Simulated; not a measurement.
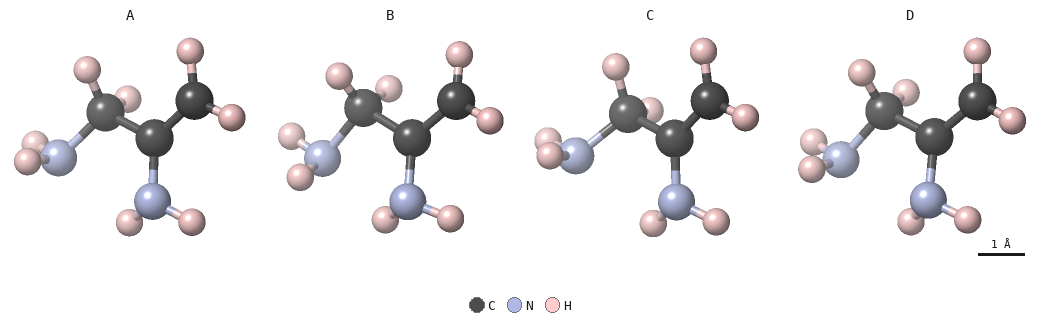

4 geometries from one relaxation of C3H8N2, in shuffled order. The picture is a ball-and-stick view, seen at a tilt.

The run was meant to prepare an end point of a later path (torsion) calculation, from a guessed geometry; whether the relaxed structure still is that end point isn't judged here.

Method: RKS PBE-D4/def2-mTZVP. (no spin polarisation; force threshold 0.015 eV/Å; at most 40 steps)

Order the frames from highest to lowest energy.

Answer. B, D, A, C. They are steps 0, 2, 6, 15, at +14.5 kcal/mol, +1.56 kcal/mol, +0.52 kcal/mol relative to the last. The energy falls by 14.5 kcal/mol in 12 accepted moves (15 points after the start). Largest force component: 4.9 eV/Å at the start, 0.01 eV/Å at the end. The line search rejected the trial steps at points 3, 7, 10 of the run, counted from 0. An H atom moves most after the best rigid fit: 0.61 Å. Largest moves by element: H 0.61 Å, N 0.33 Å, C 0.25 Å. Some distances before and after: C–H 1.016 → 1.106 Å, C–H 1.024 → 1.089 Å, C–C 1.568 → 1.518 Å, C–N 1.516 → 1.471 Å. Bond angles that change, for instance: C–N–H 105.7° → 114.9°, C–N–H 109.5° → 117.6°, H–C–H 113.5° → 106.8°. Among other motions, groups turn about C–C by about 35°. Cost: 13 s on 2 threads of AMD EPYC 9R45 96-Core Processor (Zen 5), with other jobs on the host, peak memory 0.25 GiB.
